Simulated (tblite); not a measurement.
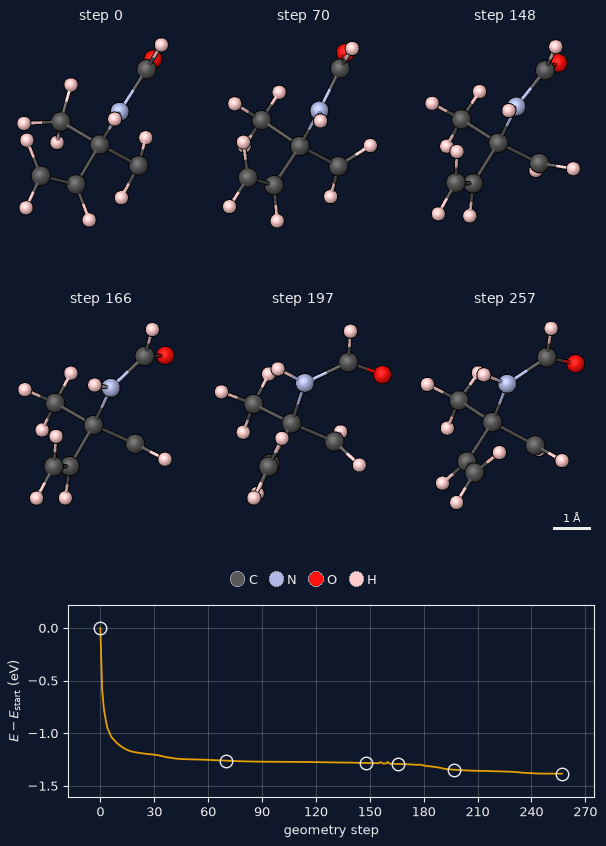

Frames of a relaxation of C₆H₁₀NO (multiplicity 2), marked on the history of the run. Style: ball-and-stick. Shown from a free direction.

Computed with GFN2-xTB geometry optimisation, gas phase in tblite. 

Question: Describe the path.

Answer: After 257 geometry steps the energy has fallen by 1.384 eV. The atom that moves furthest after the best rigid fit is an H atom (2.17 Å). Largest moves by element: H 2.17 Å, C 0.95 Å, O 0.87 Å, N 0.58 Å. Some distances before and after: C–N 1.447 → 1.338 Å, C–O 1.284 → 1.207 Å, C–H 1.117 → 1.071 Å, H–N 1.053 → 1.008 Å. Among the angles between lasting bonds that change: C–C–H 105.0° → 121.0°, C–C–H 105.9° → 119.4°, H–C–H 108.7° → 119.4°. Among other motions, groups turn about C–C by about 85°, C–N by about 30°, C–C by about 25°. From step 0 to 70: an H atom moves most (0.86 Å), energy −1.260 eV. From step 70 to 148: an H atom moves most (0.99 Å), energy −0.022 eV. From step 148 to 166: the O atom moves most (0.40 Å), energy −0.009 eV. From step 166 to 197: the O atom moves most (0.95 Å), energy −0.056 eV. From step 197 to 257: an H atom moves most (0.56 Å), energy −0.037 eV.

Cost: the GFN2-xTB geometry optimisation behind this (18 atoms in its input) needed 1.6 s of wall time on one thread of Arm Neoverse V1, with a peak memory of 0.18 GiB. The host was shared with other jobs, which can slow a run.
